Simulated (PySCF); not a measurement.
Geometry relaxation of B2H5O6 (charge −1) (part 1 of 2)

The run: geometry relaxation of B2H5O6, charge −1. Method and program: PBE0-D3(BJ)/def2-SVP geometry optimisation, gas phase (PySCF 2.14.0).

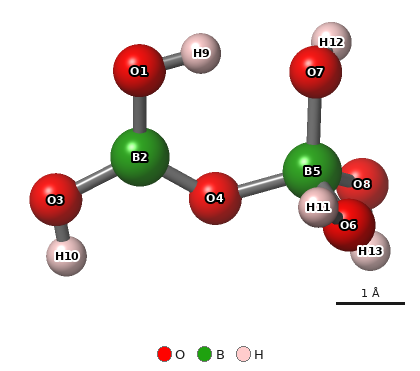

**Figure 1.** The starting structure (ball-and-stick view, seen at a tilt; atoms are numbered from 1 in the order of the input).

Input:
```
{"job": {"xc": "PBE0", "basis": "def2-SVP", "d3": "d3bj", "grid": 2, "kind": "geom", "shake": 0.01}, "charge": -1, "multiplicity": 1}
O      0.471479     0.564021     2.013448
B     -0.665712     0.706649     1.204984
O     -1.807537     1.307193     1.779431
O     -0.699436     0.310610    -0.057842
B      0.324581    -0.449025    -0.858611
O     -0.110156    -1.828675    -0.973059
O      1.655344    -0.366063    -0.152317
O      0.476653     0.182675    -2.160983
H      1.117216     0.190716     1.438270
H     -2.480901     1.326203     1.136614
H     -0.075065    -2.223542    -0.089859
H      2.141212     0.319752    -0.600153
H     -0.337469    -0.057886    -2.672518
```

The first line tells a small driver script what to run in PySCF; the rest is the geometry in Å.

Run as:
```bash
OMP_NUM_THREADS=1 python <driver script> task.json out
```

The program's output:
```
step   0  E = -503.52431031  max force = 0.049637
step   1  E = -503.52979377  max force = 0.011246
step   2  E = -503.52892116  max force = 0.008787
step   3  E = -503.53022940  max force = 0.003422
step   4  E = -503.52925680  max force = 0.012612
step   5  E = -503.53032701  max force = 0.005607
step   6  E = -503.53053552  max force = 0.001434
step   7  E = -503.53066657  max force = 0.001255
step   8  E = -503.53099238  max force = 0.002923
step   9  E = -503.53124324  max force = 0.002524
step  10  E = -503.53147877  max force = 0.002232
step  11  E = -503.53167062  max force = 0.001038
step  12  E = -503.53175788  max force = 0.001859
step  13  E = -503.53185504  max force = 0.001312
step  14  E = -503.53226092  max force = 0.003941
step  15  E = -503.53259399  max force = 0.005241
step  16  E = -503.53295023  max force = 0.004368
step  17  E = -503.53258358  max force = 0.003546
step  18  E = -503.53313735  max force = 0.001003
step  19  E = -503.53320551  max force = 0.000672
step  20  E = -503.53323735  max force = 0.000486
step  21  E = -503.53325568  max force = 0.000381
step  22  E = -503.53326618  max force = 0.000482
step  23  E = -503.53327268  max force = 0.000503
step  24  E = -503.53327652  max force = 0.000284
optimisation converged
```

Trajectory as extended XYZ (Å, eV, eV/Å), 25 frames, from step=0 to step=24:
```
13
Properties=species:S:1:pos:R:3:forces:R:3 step=0 energy=-13701.59438
O     0.4715    0.5640    2.0135   -2.5524   1.0709   1.0219
B    -0.6657    0.7067    1.2050    0.6069   0.2296   1.0383
O    -1.8075    1.3072    1.7794    1.8788  -0.2462   1.2808
O    -0.6994    0.3106   -0.0578   -0.2990  -0.1219  -0.5794
B     0.3246   -0.4490   -0.8586    0.4187   0.0554   0.1359
O    -0.1102   -1.8287   -0.9731    0.0745  -0.1556   0.1988
O     1.6553   -0.3661   -0.1523   -0.5921  -0.3454   0.0633
O     0.4767    0.1827   -2.1610   -1.1852  -0.5756  -0.5942
H     1.1172    0.1907    1.4383    1.4401  -0.8172  -1.4032
H    -2.4809    1.3262    1.1366   -1.1470  -0.0469  -1.3229
H    -0.0751   -2.2235   -0.0899   -0.0371   0.2367  -0.3728
H     2.1412    0.3197   -0.6001    0.1942   0.3389  -0.2668
H    -0.3375   -0.0579   -2.6725    1.1996   0.3772   0.8003
13
Properties=species:S:1:pos:R:3:forces:R:3 step=1 energy=-13701.74359
O     0.4318    0.7331    1.9613    0.5783  -0.0260   0.3420
B    -0.6915    0.6777    1.2112   -0.4067   0.0133  -0.4232
O    -1.8579    1.1246    1.8256   -0.3068   0.1223   0.0082
O    -0.7558    0.2333   -0.0611    0.0817  -0.0853   0.1330
B     0.3487   -0.4414   -0.8390   -0.1373  -0.0226  -0.0798
O    -0.0026   -1.8393   -1.0268    0.0996   0.0497  -0.0716
O     1.6355   -0.2940   -0.0997    0.1177   0.1379   0.0789
O     0.5201    0.2106   -2.1218    0.4773   0.1370   0.3008
H     1.1260    0.3754    1.3540    0.0184  -0.0851  -0.0359
H    -2.5524    1.0476    1.1636    0.0491  -0.0390   0.0240
H    -0.0487   -2.2403   -0.1574   -0.0699  -0.0250   0.0862
H     2.1071    0.3997   -0.5711   -0.0229  -0.0768  -0.0522
H    -0.2505   -0.0056   -2.6329   -0.4782  -0.1006  -0.3104
13
Properties=species:S:1:pos:R:3:forces:R:3 step=2 energy=-13701.71985
O     0.4271    0.6115    2.0001   -0.2090  -0.1920   0.2443
B    -0.6987    0.6686    1.2273   -0.0767  -0.0924  -0.3046
O    -1.8714    1.1891    1.7826    0.1507   0.0851   0.1866
O    -0.7531    0.2291   -0.0455    0.0686  -0.0579   0.0054
B     0.3579   -0.4218   -0.8326   -0.0434   0.0245  -0.0753
O     0.0557   -1.8349   -0.9809    0.0841  -0.0259  -0.0031
O     1.6579   -0.2029   -0.1284   -0.0947  -0.1908  -0.0541
O     0.4789    0.2107   -2.1316   -0.0561  -0.0293  -0.0612
H     1.0814    0.1668    1.4041    0.1347   0.4518  -0.0745
H    -2.5324    1.1382    1.0859    0.0624  -0.0309  -0.0231
H     0.0205   -2.2133   -0.0990   -0.0676   0.0042  -0.0010
H     2.0930    0.4781   -0.6495   -0.0087   0.0131   0.0984
H    -0.3071   -0.0376   -2.6267    0.0559   0.0406   0.0623
13
Properties=species:S:1:pos:R:3:forces:R:3 step=3 energy=-13701.75545
O     0.4230    0.6685    2.0079   -0.0424  -0.1481  -0.0748
B    -0.6981    0.6728    1.2200    0.0013  -0.0371  -0.0953
O    -1.8738    1.1641    1.7960    0.0864   0.0392   0.0219
O    -0.7471    0.2264   -0.0512    0.0431  -0.0011   0.1669
B     0.3570   -0.4326   -0.8404   -0.0064  -0.0266  -0.0208
O     0.0334   -1.8393   -1.0050    0.0545  -0.0221  -0.0047
O     1.6546   -0.2485   -0.1234   -0.0658  -0.0102   0.0732
O     0.4950    0.2122   -2.1319   -0.1274  -0.0494  -0.0884
H     1.1134    0.2793    1.4144   -0.0248   0.1760  -0.0643
H    -2.5420    1.0891    1.1089   -0.0083  -0.0178  -0.0239
H    -0.0186   -2.2258   -0.1271   -0.0566   0.0281  -0.0183
H     2.1080    0.4314   -0.6291    0.0120   0.0115   0.0131
H    -0.2952   -0.0159   -2.6334    0.1343   0.0577   0.1154
13
Properties=species:S:1:pos:R:3:forces:R:3 step=4 energy=-13701.72898
O     0.4691    0.7075    1.9279   -0.6485   0.3778   0.4366
B    -0.6935    0.6744    1.2051    0.2882   0.0860   0.2191
O    -1.8637    1.1366    1.8140    0.0551   0.0186   0.0435
O    -0.7643    0.2203   -0.0576   -0.0858  -0.1569  -0.1946
B     0.3480   -0.4424   -0.8265   -0.2285  -0.0364  -0.0155
O     0.0147   -1.8436   -1.0144    0.1031   0.0212  -0.0253
O     1.6171   -0.2753   -0.0557    0.3285  -0.0083  -0.3441
O     0.5326    0.2157   -2.1047    0.0214  -0.0429  -0.0024
H     1.1353    0.3823    1.2728    0.1518  -0.2648  -0.0425
H    -2.5501    1.0264    1.1496   -0.0153  -0.0137  -0.0091
H    -0.0864   -2.2322   -0.1419   -0.0595   0.0279  -0.0071
H     2.0978    0.4046   -0.5355    0.0532  -0.0386  -0.1072
H    -0.2467    0.0074   -2.6271    0.0363   0.0300   0.0485
13
Properties=species:S:1:pos:R:3:forces:R:3 step=5 energy=-13701.75810
O     0.4437    0.6804    1.9660   -0.2883   0.0877   0.2113
B    -0.6965    0.6725    1.2098    0.1288   0.0278   0.1018
O    -1.8651    1.1513    1.8075    0.0163   0.0393   0.0050
O    -0.7577    0.2258   -0.0575   -0.0316  -0.0797  -0.0502
B     0.3517   -0.4351   -0.8341   -0.1271  -0.0439  -0.0285
O     0.0260   -1.8402   -1.0070    0.0793   0.0018  -0.0239
O     1.6337   -0.2560   -0.0889    0.1369  -0.0194  -0.1313
O     0.5123    0.2122   -2.1212    0.0296  -0.0185   0.0100
H     1.1214    0.3175    1.3432    0.0990  -0.0174  -0.0836
H    -2.5447    1.0659    1.1325   -0.0148  -0.0132  -0.0073
H    -0.0463   -2.2267   -0.1310   -0.0603   0.0199  -0.0007
H     2.1008    0.4246   -0.5812    0.0250  -0.0070  -0.0314
H    -0.2697   -0.0107   -2.6322    0.0071   0.0225   0.0288
13
Properties=species:S:1:pos:R:3:forces:R:3 step=6 energy=-13701.76377
O     0.4317    0.6920    1.9856   -0.0135  -0.0171   0.0398
B    -0.6977    0.6740    1.2168   -0.0196   0.0241  -0.0235
O    -1.8728    1.1516    1.8024   -0.0001   0.0343   0.0019
O    -0.7489    0.2231   -0.0501    0.0107  -0.0738   0.0081
B     0.3561   -0.4387   -0.8356   -0.0386  -0.0109  -0.0127
O     0.0231   -1.8413   -1.0121    0.0729  -0.0006  -0.0205
O     1.6493   -0.2666   -0.1059   -0.0034   0.0478   0.0394
O     0.5102    0.2133   -2.1205    0.0454   0.0001   0.0119
H     1.1179    0.3341    1.3677    0.0479   0.0017  -0.0191
H    -2.5472    1.0596    1.1226   -0.0001  -0.0112   0.0031
H    -0.0486   -2.2294   -0.1369   -0.0603   0.0124   0.0082
H     2.1134    0.4125   -0.6036    0.0031  -0.0210  -0.0215
H    -0.2769   -0.0025   -2.6244   -0.0445   0.0140  -0.0152
13
Properties=species:S:1:pos:R:3:forces:R:3 step=7 energy=-13701.76734
O     0.4291    0.6915    1.9902   -0.0457  -0.0150  -0.0441
B    -0.6990    0.6717    1.2154    0.0537   0.0347   0.0286
O    -1.8741    1.1604    1.7939    0.0309  -0.0032  -0.0122
O    -0.7483    0.2109   -0.0483   -0.0178  -0.0645   0.0359
B     0.3598   -0.4433   -0.8343   -0.0073   0.0149   0.0152
O     0.0352   -1.8470   -1.0131    0.0636  -0.0093  -0.0094
O     1.6511   -0.2600   -0.1024   -0.0043   0.0318   0.0218
O     0.5129    0.2129   -2.1175   -0.0428  -0.0292  -0.0488
H     1.1231    0.3415    1.3748   -0.0225   0.0030  -0.0055
H    -2.5482    1.0555    1.1159   -0.0073  -0.0005  -0.0023
H    -0.0668   -2.2292   -0.1380   -0.0555   0.0210  -0.0072
H     2.1146    0.4116   -0.6107    0.0107  -0.0166  -0.0163
H    -0.2797    0.0052   -2.6201    0.0444   0.0330   0.0442
13
Properties=species:S:1:pos:R:3:forces:R:3 step=8 energy=-13701.77621
O     0.4191    0.7082    1.9901    0.0202  -0.0005  -0.1482
B    -0.7030    0.6671    1.2077    0.1045   0.0757   0.1503
O    -1.8752    1.1808    1.7706   -0.0151  -0.0751  -0.0689
O    -0.7484    0.1658   -0.0405   -0.0741  -0.0609   0.0250
B     0.3752   -0.4586   -0.8249    0.0621   0.0794   0.0423
O     0.0781   -1.8651   -1.0146    0.0288  -0.0451   0.0131
O     1.6601   -0.2418   -0.0855   -0.0292  -0.0056  -0.0274
O     0.5274    0.2087   -2.1032   -0.0617  -0.0138  -0.0621
H     1.1242    0.3744    1.3752   -0.0589  -0.0181   0.0427
H    -2.5536    1.0353    1.1043   -0.0222   0.0312  -0.0007
H    -0.1427   -2.2254   -0.1520   -0.0379   0.0218  -0.0177
H     2.1285    0.4000   -0.6266    0.0185  -0.0103   0.0028
H    -0.2799    0.0322   -2.5948    0.0649   0.0212   0.0487
13
Properties=species:S:1:pos:R:3:forces:R:3 step=9 energy=-13701.78303
O     0.4247    0.7607    1.9766   -0.0688   0.0820  -0.1298
B    -0.7034    0.6717    1.2068    0.1019   0.0381   0.0735
O    -1.8916    1.1837    1.7382    0.0601  -0.0713   0.0425
O    -0.7449    0.1154   -0.0191   -0.0444  -0.0841  -0.0489
B     0.3926   -0.4757   -0.8073    0.0741   0.1183   0.0567
O     0.1142   -1.8827   -1.0136   -0.0126  -0.0869   0.0278
O     1.6740   -0.2398   -0.0647   -0.0522  -0.0201  -0.0316
O     0.5440    0.2088   -2.0781   -0.0916   0.0238  -0.0693
H     1.1357    0.4306    1.3643   -0.1056  -0.0582   0.0481
H    -2.5662    0.9879    1.0808    0.0239   0.0304  -0.0082
H    -0.2442   -2.2191   -0.1882   -0.0047   0.0289  -0.0229
H     2.1557    0.3656   -0.6351    0.0219  -0.0029   0.0056
H    -0.2808    0.0743   -2.5547    0.0980   0.0022   0.0564
13
Properties=species:S:1:pos:R:3:forces:R:3 step=10 energy=-13701.78944
O     0.4207    0.8440    1.9462    0.1148  -0.0088  -0.0850
B    -0.7048    0.6767    1.1947    0.0219   0.0716   0.0264
O    -1.8952    1.1842    1.7213   -0.0446  -0.0746  -0.0150
O    -0.7456    0.0561   -0.0025   -0.0598  -0.0372   0.0153
B     0.4087   -0.4950   -0.7923    0.0903   0.1113   0.0578
O     0.1525   -1.9050   -1.0143   -0.0257  -0.0792  -0.0005
O     1.6801   -0.2411   -0.0399   -0.0314  -0.0713  -0.0412
O     0.5610    0.2105   -2.0537   -0.0082   0.0618   0.0168
H     1.1347    0.4760    1.3590   -0.0855   0.0059   0.0294
H    -2.5751    0.9517    1.0817    0.0052   0.0293  -0.0066
H    -0.3352   -2.2156   -0.2480    0.0144   0.0199   0.0051
H     2.1806    0.3311   -0.6284    0.0086   0.0016   0.0205
H    -0.2726    0.1080   -2.5180   -0.0001  -0.0303  -0.0229
13
Properties=species:S:1:pos:R:3:forces:R:3 step=11 energy=-13701.79466
O     0.4304    0.9063    1.9119    0.0534  -0.0011  -0.0123
B    -0.7045    0.6894    1.1904   -0.0388   0.0100  -0.0383
O    -1.9035    1.1644    1.7267   -0.0100  -0.0087   0.0040
O    -0.7477    0.0395    0.0072   -0.0054  -0.0217   0.0450
B     0.4116   -0.5002   -0.7838    0.0446   0.0441  -0.0059
O     0.1498   -1.9093   -1.0201   -0.0176  -0.0185  -0.0313
O     1.6826   -0.2679   -0.0278   -0.0337  -0.0216   0.0088
O     0.5701    0.2231   -2.0358   -0.0168   0.0336   0.0318
H     1.1327    0.5071    1.3329    0.0088   0.0091   0.0052
H    -2.5819    0.9185    1.0911   -0.0016   0.0043  -0.0095
H    -0.3671   -2.2111   -0.2700    0.0033   0.0039   0.0159
H     2.1978    0.2973   -0.6100    0.0007  -0.0026   0.0007
H    -0.2605    0.1245   -2.5069    0.0130  -0.0308  -0.0142
13
Properties=species:S:1:pos:R:3:forces:R:3 step=12 energy=-13701.79704
O     0.4368    0.9738    1.8766    0.0371  -0.0228   0.0300
B    -0.7049    0.7008    1.1862   -0.0420   0.0024  -0.0956
O    -1.9096    1.1537    1.7280    0.0017   0.0263   0.0184
O    -0.7497    0.0169    0.0216    0.0249  -0.0352   0.0727
B     0.4133   -0.5080   -0.7742    0.0125   0.0028  -0.0379
O     0.1469   -1.9140   -1.0338   -0.0200   0.0246  -0.0297
O     1.6821   -0.2952   -0.0126   -0.0139   0.0242   0.0572
O     0.5771    0.2374   -2.0127    0.0087   0.0322   0.0375
H     1.1367    0.5475    1.3146   -0.0023   0.0130  -0.0122
H    -2.5875    0.8865    1.1004    0.0018  -0.0092  -0.0034
H    -0.3971   -2.2120   -0.3015    0.0022  -0.0096   0.0144
H     2.2106    0.2619   -0.5907   -0.0009  -0.0158  -0.0166
H    -0.2449    0.1323   -2.4960   -0.0099  -0.0328  -0.0347
13
Properties=species:S:1:pos:R:3:forces:R:3 step=13 energy=-13701.79968
O     0.4385    1.0209    1.8512   -0.0021  -0.0204   0.0266
B    -0.7074    0.7116    1.1823   -0.0244  -0.0197  -0.0532
O    -1.9142    1.1512    1.7305    0.0117   0.0448  -0.0031
O    -0.7525   -0.0024    0.0361    0.0402  -0.0304   0.0672
B     0.4138   -0.5114   -0.7653   -0.0267  -0.0283  -0.0568
O     0.1454   -1.9141   -1.0476   -0.0225   0.0467  -0.0205
O     1.6798   -0.3121    0.0024   -0.0139   0.0550   0.0675
O     0.5810    0.2525   -1.9921   -0.0067   0.0275   0.0208
H     1.1348    0.5784    1.2979    0.0188   0.0090  -0.0101
H    -2.5925    0.8661    1.1111   -0.0032  -0.0143   0.0033
H    -0.4121   -2.2147   -0.3262    0.0087  -0.0129   0.0028
H     2.2204    0.2315   -0.5776    0.0056  -0.0258  -0.0236
H    -0.2253    0.1241   -2.4967    0.0143  -0.0313  -0.0209
```

Run time: the PBE0-D3(BJ)/def2-SVP geometry optimisation behind this (13 atoms in its input) needed 4.9 min (wall time) on one thread of AMD EPYC 7R43, with a peak memory of 0.76 GiB. The host was shared with other jobs.
